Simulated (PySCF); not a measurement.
## Geometry relaxation of C₇H₅NO₅W

- system: C₇H₅NO₅W (W(C(NH2)Me)(CO)5)
- method: PBE0-D3(BJ)/def2-SVP geometry optimisation, gas phase (PySCF 2.14.0)

It belongs to a series of runs on one base structure; here: one ligand: CO to C(NH2)Me.

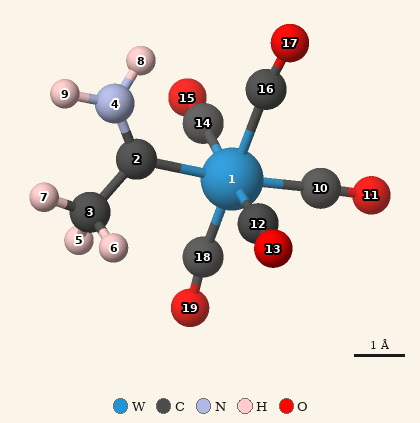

Figure 1. The structure as given in the input (ball-and-stick view, seen at a tilt; atoms are numbered from 1 in the order of the input). Sticks mark near contacts. Bond lengths as drawn: C–C 1.46 Å, C–H 1.08 to 1.13 Å, C–N 1.28 Å, C–O 1.04 to 1.18 Å, C–W 1.90 to 2.15 Å and H–N 1.05 to 1.09 Å.

## Input
```
{"job": {"xc": "PBE0", "basis": "def2-SVP", "d3": "d3bj", "grid": 1, "maxiter": 40, "shake": 0.03, "kind": "geom"}, "charge": 0, "multiplicity": 1}
W     -0.016180    -0.018440    -0.965970
C     -0.019080     0.105060     1.176310
C      0.548840    -0.962720     1.994610
N     -0.389670     1.106540     1.889060
H      0.073230    -1.912950     1.811140
H      1.630860    -1.098950     1.705410
H      0.613880    -0.739830     3.093270
H     -0.892780     1.907630     1.444540
H     -0.451130     1.124740     2.976490
C     -0.160900    -0.004160    -2.945480
O     -0.230450    -0.028480    -4.089510
C      1.937170     0.132970    -1.001310
O      2.976000     0.192120    -1.056380
C     -2.121860    -0.009690    -0.856960
O     -3.225310    -0.085220    -0.811620
C     -0.154990     2.091160    -1.066660
O     -0.199650     3.216540    -1.236770
C     -0.024500    -1.921750    -0.948240
O      0.043740    -3.101130    -1.027320
```

The first line tells a small driver script what to run in PySCF; the rest is the geometry in Å.

Run on 2 CPU threads, shared host.

Command:
```bash
OMP_NUM_THREADS=2 python <driver script> task.json out
```

## The program's output
```
step   0  E = -766.47073505  max force = 0.348179
step   1  E = -766.53043198  max force = 0.086351
step   2  E = -766.53489952  max force = 0.019643
step   3  E = -766.53671836  max force = 0.012114
step   4  E = -766.53773917  max force = 0.005699
step   5  E = -766.53792226  max force = 0.002587
step   6  E = -766.53796893  max force = 0.002259
step   7  E = -766.53800154  max force = 0.000740
step   8  E = -766.53801026  max force = 0.000558
step   9  E = -766.53800587  max force = 0.000693
step  10  E = -766.53799978  max force = 0.000339
step  11  E = -766.53799814  max force = 0.000168
step  12  E = -766.53799591  max force = 0.000232
optimisation converged
```

## Trajectory as extended XYZ (Å, eV, eV/Å), 11 of the 13 frames kept, from step=0 to step=12
```
19
Properties=species:S:1:pos:R:3:forces:R:3 step=0 energy=-20856.73104
W    -0.0162   -0.0184   -0.9660   -4.5015   4.6329   1.1637
C    -0.0191    0.1051    1.1763    0.8830  -0.8688   0.0225
C     0.5488   -0.9627    1.9946    2.1426  -0.3140   1.1638
N    -0.3897    1.1065    1.8891   -2.1074   2.9171   2.5420
H     0.0732   -1.9129    1.8111   -0.3367  -0.6501  -0.0622
H     1.6309   -1.0990    1.7054   -0.8106  -0.0391  -0.0367
H     0.6139   -0.7398    3.0933   -0.4275  -0.1623  -0.4136
H    -0.8928    1.9076    1.4445    0.7406  -0.7982   0.4756
H    -0.4511    1.1247    2.9765    0.3627  -0.2891  -2.3718
C    -0.1609   -0.0042   -2.9455    0.5510  -0.5922  -0.8953
O    -0.2304   -0.0285   -4.0895   -0.2361   0.1951  -0.6020
C     1.9372    0.1330   -1.0013  -15.1534  -1.5345   0.5098
O     2.9760    0.1921   -1.0564   17.9041   1.2390  -0.7584
C    -2.1219   -0.0097   -0.8570    4.8875  -0.3884  -0.3982
O    -3.2253   -0.0852   -0.8116   -4.8351  -0.0399   0.2807
C    -0.1550    2.0912   -1.0667    0.5939  -0.8114  -0.3465
O    -0.1996    3.2165   -1.2368   -0.2347   0.7536   0.0788
C    -0.0245   -1.9218   -0.9482    1.0582  -5.7748  -0.8177
O     0.0437   -3.1011   -1.0273   -0.4806   2.5252   0.4657
19
Properties=species:S:1:pos:R:3:forces:R:3 step=1 energy=-20858.35548
W    -0.0702    0.0406   -0.9804   -1.0723   1.3579   0.0541
C    -0.0191    0.1153    1.2389    0.3650  -0.0370  -0.4406
C     0.5760   -1.0005    2.0341    0.6154   0.1529   0.3709
N    -0.3984    1.1325    1.9735   -0.6241   0.3031   0.9032
H     0.0795   -1.9557    1.8296   -0.1365  -0.0435   0.0039
H     1.6282   -1.1412    1.7185   -0.2162   0.0023  -0.1422
H     0.6310   -0.8134    3.1274   -0.2816  -0.0661  -0.1043
H    -0.8800    1.9536    1.6075    0.2613  -0.2538  -0.3345
H    -0.4123    1.0951    3.0036    0.2084  -0.1073  -0.4071
C    -0.1698    0.0098   -3.0290    0.1946  -0.2957  -0.0302
O    -0.2415   -0.0086   -4.1774   -0.0272   0.0748   0.1872
C     2.0041    0.1442   -1.0089   -4.4404  -0.3538  -0.0151
O     3.1156    0.2060   -1.0375    4.1925   0.2489  -0.0383
C    -2.1742    0.0029   -0.9145    1.8540  -0.2538  -0.0463
O    -3.3071   -0.0575   -0.8794   -1.1981   0.0732   0.0487
C    -0.1961    2.1398   -1.1824    0.2666  -0.9525   0.1159
O    -0.2645    3.2648   -1.3792   -0.0861   0.2967   0.0139
C    -0.0091   -1.9869   -0.9247    0.2691  -1.3930  -0.2363
O     0.0453   -3.1476   -0.9350   -0.1443   1.2467   0.0971
19
Properties=species:S:1:pos:R:3:forces:R:3 step=2 energy=-20858.47705
W    -0.0950    0.0289   -0.9867    0.4435   0.0409   0.0856
C     0.0095    0.1209    1.2165    0.2566  -0.3389   0.6588
C     0.5840   -0.9459    2.0985    0.0488  -0.0922  -0.1437
N    -0.3938    1.1652    1.9083   -0.3456  -0.0761  -1.0101
H     0.0585   -1.8992    1.9328   -0.0045   0.0365  -0.0096
H     1.6273   -1.1235    1.8028    0.0794  -0.0542  -0.0576
H     0.5703   -0.7004    3.1750   -0.0590  -0.0163   0.0027
H    -0.8410    1.8864    1.3595   -0.0998   0.4714   0.3059
H    -0.4178    1.2308    2.9160    0.1043  -0.0453   0.3567
C    -0.1856   -0.0115   -3.0281   -0.1137   0.1759  -0.2372
O    -0.2641   -0.0156   -4.1752    0.0654  -0.0410   0.1589
C     1.9696    0.1283   -1.0613   -0.1407  -0.0076   0.0215
O     3.1110    0.1959   -1.0984    0.1863  -0.0114   0.0017
C    -2.1290   -0.0582   -0.8953   -0.3866  -0.0654   0.0451
O    -3.2738   -0.1128   -0.8405   -0.0112   0.0281   0.0025
C    -0.1745    2.0691   -0.9846   -0.0589  -0.0552  -0.4935
O    -0.2382    3.2126   -1.0541    0.0126   0.3165   0.1562
C    -0.0107   -2.0171   -1.0687    0.0084  -0.0779   0.1943
O     0.0305   -3.1604   -1.1319    0.0148  -0.1878  -0.0380
19
Properties=species:S:1:pos:R:3:forces:R:3 step=4 energy=-20858.55432
W    -0.0901    0.0513   -0.9904   -0.1807   0.1618   0.0039
C     0.0050    0.1276    1.2219    0.0025   0.0840  -0.0860
C     0.5856   -0.9729    2.0520    0.0390   0.0205  -0.0106
N    -0.4177    1.1466    1.9376   -0.0338  -0.0344   0.2694
H     0.0486   -1.9102    1.8472   -0.0144  -0.0218  -0.0054
H     1.6271   -1.1479    1.7371   -0.0367  -0.0029   0.0066
H     0.5682   -0.7793    3.1399    0.0049  -0.0018  -0.0018
H    -0.8366    1.9662    1.5073    0.0478  -0.0947  -0.0663
H    -0.3627    1.1495    2.9596   -0.0027   0.0274  -0.1601
C    -0.1731   -0.0208   -3.0359   -0.0062   0.0381   0.0702
O    -0.2323   -0.0500   -4.1822    0.0166  -0.0164  -0.0276
C     1.9719    0.1472   -1.0361   -0.2931   0.0166  -0.0327
O     3.1152    0.2019   -1.0532    0.2078  -0.0090   0.0228
C    -2.1613   -0.0374   -0.8956    0.1052  -0.0269  -0.0006
O    -3.3060   -0.0851   -0.8396    0.1154   0.0175   0.0072
C    -0.2037    2.1126   -1.1021    0.0271  -0.1575  -0.0911
O    -0.2774    3.2551   -1.2077    0.0016  -0.0832   0.0606
C     0.0112   -2.0071   -0.9798    0.0037   0.0205   0.0421
O     0.0655   -3.1538   -0.9955   -0.0042   0.0622  -0.0009
19
Properties=species:S:1:pos:R:3:forces:R:3 step=5 energy=-20858.55930
W    -0.0919    0.0599   -0.9878   -0.0424   0.0190  -0.0377
C     0.0047    0.1270    1.2235    0.0625  -0.0351   0.0531
C     0.5854   -0.9803    2.0450    0.0077   0.0091   0.0054
N    -0.4224    1.1399    1.9444   -0.0511   0.0009  -0.1330
H     0.0457   -1.9155    1.8344   -0.0049  -0.0007   0.0057
H     1.6246   -1.1560    1.7266   -0.0033  -0.0075  -0.0018
H     0.5707   -0.7951    3.1343    0.0041   0.0010  -0.0049
H    -0.8352    1.9423    1.4806   -0.0078   0.0483   0.0775
H    -0.3726    1.1614    2.9628    0.0095  -0.0130  -0.0282
C    -0.1745   -0.0154   -3.0331   -0.0054  -0.0048   0.0145
O    -0.2301   -0.0487   -4.1798    0.0118  -0.0054   0.0137
C     1.9686    0.1590   -1.0386   -0.0472   0.0136  -0.0087
O     3.1134    0.2123   -1.0542    0.0227  -0.0097   0.0145
C    -2.1516   -0.0321   -0.8845    0.0047  -0.0140   0.0001
O    -3.2957   -0.0796   -0.8214    0.0357   0.0087   0.0103
C    -0.2034    2.1071   -1.1204    0.0048  -0.0383  -0.0097
O    -0.2764    3.2490   -1.2291   -0.0014   0.0126   0.0227
C     0.0115   -1.9978   -0.9568    0.0030  -0.0362   0.0033
O     0.0666   -3.1442   -0.9613   -0.0030   0.0515   0.0033
19
Properties=species:S:1:pos:R:3:forces:R:3 step=6 energy=-20858.56057
W    -0.0948    0.0564   -0.9919    0.0701  -0.0584  -0.0136
C     0.0069    0.1303    1.2163   -0.0020   0.0060   0.0051
C     0.5876   -0.9712    2.0459   -0.0138   0.0086  -0.0132
N    -0.4247    1.1457    1.9309   -0.0013  -0.0381  -0.0184
H     0.0446   -1.9068    1.8442   -0.0029   0.0080   0.0018
H     1.6251   -1.1528    1.7270    0.0106  -0.0061  -0.0045
H     0.5745   -0.7774    3.1335    0.0075   0.0045   0.0030
H    -0.8387    1.9563    1.4837   -0.0037   0.0066  -0.0287
H    -0.3669    1.1621    2.9470    0.0021   0.0088   0.0700
C    -0.1769   -0.0237   -3.0354   -0.0120   0.0197  -0.0271
O    -0.2296   -0.0607   -4.1820    0.0103  -0.0084   0.0092
C     1.9639    0.1577   -1.0401    0.1162   0.0087  -0.0117
O     3.1098    0.2098   -1.0503   -0.0854  -0.0090   0.0125
C    -2.1472   -0.0389   -0.8845   -0.0829  -0.0036   0.0050
O    -3.2909   -0.0859   -0.8165   -0.0010   0.0015   0.0112
C    -0.2041    2.0983   -1.1062   -0.0138   0.0365  -0.0528
O    -0.2764    3.2417   -1.1984    0.0003   0.0438   0.0275
C     0.0099   -2.0008   -0.9660   -0.0010  -0.0083   0.0240
O     0.0649   -3.1465   -0.9726    0.0029  -0.0208   0.0007
19
Properties=species:S:1:pos:R:3:forces:R:3 step=7 energy=-20858.56146
W    -0.0945    0.0572   -0.9934    0.0080  -0.0125  -0.0146
C     0.0076    0.1311    1.2150    0.0011   0.0051  -0.0055
C     0.5895   -0.9708    2.0424    0.0040   0.0036  -0.0036
N    -0.4261    1.1443    1.9308   -0.0080  -0.0061   0.0199
H     0.0441   -1.9052    1.8422   -0.0036   0.0023   0.0043
H     1.6260   -1.1544    1.7203   -0.0002  -0.0045  -0.0013
H     0.5802   -0.7772    3.1302    0.0064   0.0038   0.0005
H    -0.8404    1.9546    1.4823    0.0006  -0.0035  -0.0100
H    -0.3681    1.1613    2.9483   -0.0013   0.0052   0.0076
C    -0.1762   -0.0265   -3.0371   -0.0036   0.0077  -0.0068
O    -0.2265   -0.0669   -4.1836    0.0053  -0.0057  -0.0041
C     1.9649    0.1568   -1.0398    0.0380   0.0098  -0.0105
O     3.1106    0.2064   -1.0466   -0.0360  -0.0064   0.0102
C    -2.1510   -0.0374   -0.8818   -0.0093  -0.0026  -0.0014
O    -3.2943   -0.0833   -0.8096    0.0004   0.0005   0.0101
C    -0.2080    2.1030   -1.1144    0.0010   0.0036  -0.0217
O    -0.2819    3.2466   -1.2047   -0.0007  -0.0022   0.0175
C     0.0123   -2.0003   -0.9575   -0.0041   0.0164   0.0042
O     0.0689   -3.1460   -0.9584    0.0020  -0.0145   0.0050
19
Properties=species:S:1:pos:R:3:forces:R:3 step=8 energy=-20858.56170
W    -0.0953    0.0559   -0.9973   -0.0160   0.0086  -0.0114
C     0.0081    0.1343    1.2122    0.0009  -0.0024  -0.0121
C     0.5936   -0.9655    2.0397    0.0138   0.0036   0.0042
N    -0.4299    1.1460    1.9277   -0.0046   0.0070   0.0154
H     0.0437   -1.8988    1.8470   -0.0046   0.0002   0.0041
H     1.6274   -1.1541    1.7115   -0.0057  -0.0023  -0.0014
H     0.5923   -0.7678    3.1268    0.0044   0.0030  -0.0006
H    -0.8460    1.9541    1.4764   -0.0012  -0.0043   0.0031
H    -0.3709    1.1663    2.9456   -0.0019  -0.0008  -0.0175
C    -0.1767   -0.0341   -3.0415    0.0038  -0.0014   0.0076
O    -0.2233   -0.0800   -4.1879   -0.0008  -0.0009  -0.0019
C     1.9641    0.1572   -1.0423   -0.0028  -0.0043  -0.0019
O     3.1097    0.2049   -1.0436   -0.0047   0.0009   0.0041
C    -2.1529   -0.0402   -0.8773    0.0287   0.0016  -0.0058
O    -3.2956   -0.0857   -0.7965   -0.0096  -0.0018   0.0081
C    -0.2099    2.1023   -1.1189    0.0012  -0.0037  -0.0012
O    -0.2842    3.2467   -1.2004   -0.0006  -0.0108   0.0050
C     0.0127   -2.0013   -0.9512   -0.0006   0.0080  -0.0047
O     0.0703   -3.1471   -0.9454    0.0003  -0.0001   0.0069
19
Properties=species:S:1:pos:R:3:forces:R:3 step=10 energy=-20858.56141
W    -0.0987    0.0504   -1.0048   -0.0060   0.0100  -0.0003
C     0.0097    0.1424    1.2039   -0.0010  -0.0014  -0.0049
C     0.6072   -0.9475    2.0360    0.0123   0.0052   0.0042
N    -0.4387    1.1526    1.9154   -0.0016   0.0021   0.0011
H     0.0473   -1.8799    1.8676   -0.0032   0.0010   0.0028
H     1.6332   -1.1483    1.6920   -0.0035  -0.0010  -0.0022
H     0.6266   -0.7341    3.1200    0.0017   0.0016   0.0003
H    -0.8659    1.9531    1.4613   -0.0021  -0.0014   0.0021
H    -0.3768    1.1794    2.9327   -0.0006  -0.0022  -0.0067
C    -0.1796   -0.0534   -3.0486    0.0053  -0.0056   0.0015
O    -0.2219   -0.1095   -4.1947   -0.0064   0.0031   0.0006
C     1.9605    0.1529   -1.0469   -0.0159  -0.0130   0.0096
O     3.1060    0.1982   -1.0375    0.0127   0.0063  -0.0059
C    -2.1544   -0.0487   -0.8686    0.0174   0.0054  -0.0051
O    -3.2957   -0.0947   -0.7696   -0.0080  -0.0044   0.0006
C    -0.2154    2.0962   -1.1262   -0.0009  -0.0007   0.0156
O    -0.2909    3.2415   -1.1925   -0.0006  -0.0070  -0.0116
C     0.0124   -2.0058   -0.9385    0.0003  -0.0013  -0.0062
O     0.0722   -3.1513   -0.9165    0.0001   0.0033   0.0044
19
Properties=species:S:1:pos:R:3:forces:R:3 step=11 energy=-20858.56137
W    -0.0998    0.0484   -1.0051    0.0087  -0.0001   0.0029
C     0.0105    0.1440    1.2031   -0.0027   0.0021   0.0017
C     0.6116   -0.9427    2.0371    0.0054   0.0048  -0.0008
N    -0.4393    1.1545    1.9135   -0.0037  -0.0057  -0.0041
H     0.0508   -1.8756    1.8739   -0.0016   0.0014   0.0024
H     1.6362   -1.1448    1.6901   -0.0004  -0.0017  -0.0023
H     0.6346   -0.7254    3.1201    0.0024   0.0018   0.0003
H    -0.8702    1.9529    1.4592   -0.0018   0.0003  -0.0014
H    -0.3766    1.1824    2.9305    0.0007   0.0006   0.0022
C    -0.1816   -0.0571   -3.0488    0.0016  -0.0025  -0.0016
O    -0.2260   -0.1131   -4.1949   -0.0033   0.0014   0.0033
C     1.9593    0.1509   -1.0457   -0.0042  -0.0071   0.0019
O     3.1048    0.1974   -1.0358    0.0058   0.0032  -0.0034
C    -2.1547   -0.0513   -0.8694   -0.0061   0.0031   0.0008
O    -3.2960   -0.0986   -0.7699    0.0025  -0.0026  -0.0018
C    -0.2168    2.0934   -1.1285   -0.0028   0.0032   0.0070
O    -0.2927    3.2384   -1.1976   -0.0005   0.0028  -0.0081
C     0.0115   -2.0074   -0.9363   -0.0006  -0.0038  -0.0008
O     0.0716   -3.1528   -0.9111    0.0007  -0.0011   0.0018
19
Properties=species:S:1:pos:R:3:forces:R:3 step=12 energy=-20858.56131
W    -0.0997    0.0478   -1.0045    0.0097  -0.0028   0.0027
C     0.0106    0.1445    1.2034   -0.0004   0.0026   0.0024
C     0.6127   -0.9412    2.0381    0.0034   0.0043  -0.0017
N    -0.4398    1.1551    1.9132   -0.0050  -0.0057  -0.0032
H     0.0519   -1.8743    1.8760   -0.0011   0.0016   0.0026
H     1.6371   -1.1434    1.6907    0.0002  -0.0017  -0.0021
H     0.6361   -0.7230    3.1209    0.0027   0.0019   0.0002
H    -0.8718    1.9527    1.4586   -0.0013   0.0002  -0.0019
H    -0.3771    1.1833    2.9302    0.0005   0.0015   0.0044
C    -0.1822   -0.0580   -3.0481   -0.0018  -0.0009  -0.0007
O    -0.2280   -0.1133   -4.1941   -0.0014  -0.0002   0.0003
C     1.9595    0.1498   -1.0466    0.0007  -0.0019   0.0018
O     3.1050    0.1970   -1.0385    0.0014   0.0008  -0.0027
C    -2.1543   -0.0520   -0.8688   -0.0119   0.0005   0.0010
O    -3.2957   -0.1001   -0.7698    0.0061  -0.0013  -0.0019
C    -0.2175    2.0927   -1.1301   -0.0005   0.0024   0.0022
O    -0.2939    3.2374   -1.2028   -0.0011   0.0021  -0.0047
C     0.0121   -2.0081   -0.9348   -0.0010  -0.0022   0.0006
O     0.0724   -3.1535   -0.9085    0.0005  -0.0014   0.0008
```

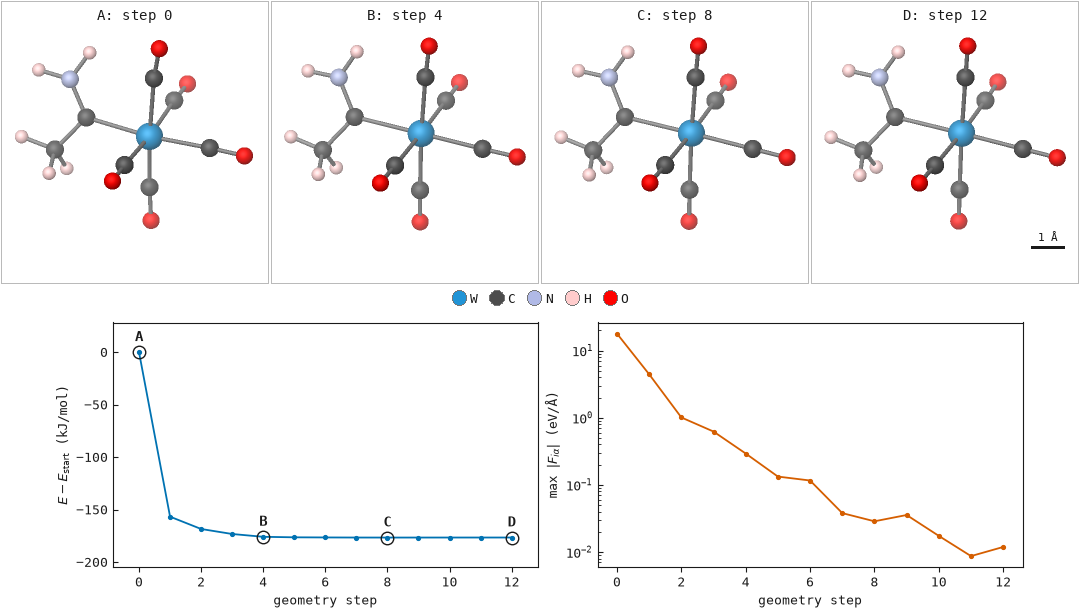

Figure 2. Frames of the relaxation (ball-and-stick view, seen at a tilt) above the curves, on which the letters mark them (steps are counted from 0).

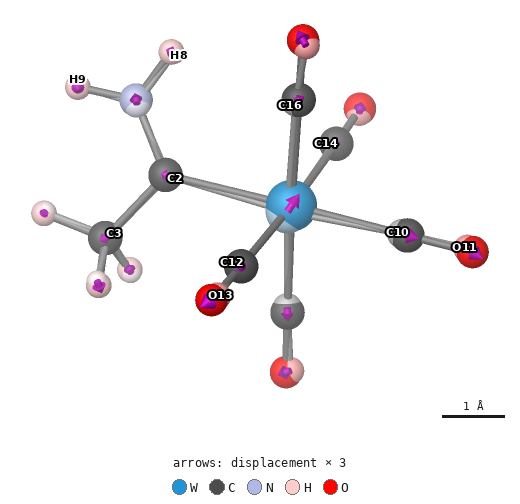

Figure 3. Start (faint) and end (solid) with the displacements as pink arrows, magnified 3 times (ball-and-stick view, seen at a tilt). The two geometries are laid on each other by the best rigid fit. After 12 geometry steps the energy has fallen by 176.6 kJ/mol. Largest force component: 18 eV/Å at the start, 0.012 eV/Å at the end. The atom that moves furthest after the best rigid fit is O13 (0.14 Å). By element the largest moves are O 0.14 Å, W 0.12 Å, C 0.10 Å, H 0.08 Å, N 0.07 Å. Among the contacts that change: W1–C18 1.903 → 2.060 Å, C12–O13 1.042 → 1.147 Å, W1–C12 1.960 → 2.062 Å, N4–H9 1.089 → 1.019 Å. Among the angles that change: H6–C3–H7 102.7° → 109.0°, W1–C16–O17 174.0° → 179.5°, C2–W1–C10 174.4° → 179.3°. (Atoms are counted from 1 in the order of the input.)

## Results in brief

| quantity | value |
| --- | --- |
| outcome | converged |
| total energy | −766.537996 hartree |
| dipole moment | 6.61 D |
| point group | C1 |
| wall time | 4 min (CPU time 9.5 min) |
| peak memory | 1.5 GiB |

Hardware used: 2 threads of Intel Xeon 6975P-C. The machine was shared with other jobs.
